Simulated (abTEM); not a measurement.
# YPb₃ seen along [110] in a scanning transmission electron microscope

YPb₃, cubic, space group Pm3̄m (No. 221); a = 4.899 Å. Multislice simulation (abTEM) with 100 keV electrons focused to a probe of 25 mrad half-angle, through 28 Å of crystal along [110], averaged over 2 snapshots of vibrating atoms. The potential is that of free atoms plus the change by bonding from a density by PBE in GPAW (a 450 eV cutoff and 5 × 5 × 5 k-points). The annular bright-field detector collects from 12 to 25 mrad. Columns that are equal by symmetry are averaged. Symbols in the lower left quarter mark the atom columns.

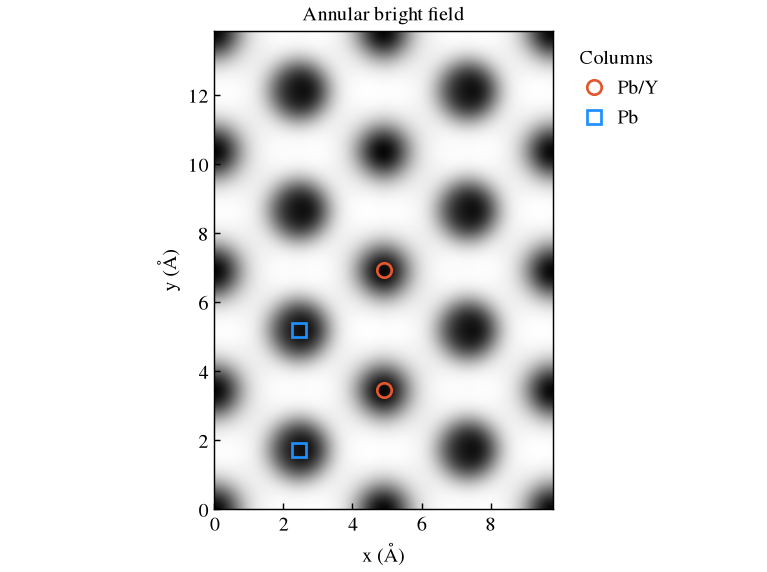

In the annular bright field atoms are dark: the Pb/Y column lies about 48 % under the open gap and Pb about 44 %.

The run says nothing on whether this crystal structure is the stable one.

Run time: 22 s on 1 thread of Arm Neoverse N1, shared host (abTEM, STEM image, YPb3).
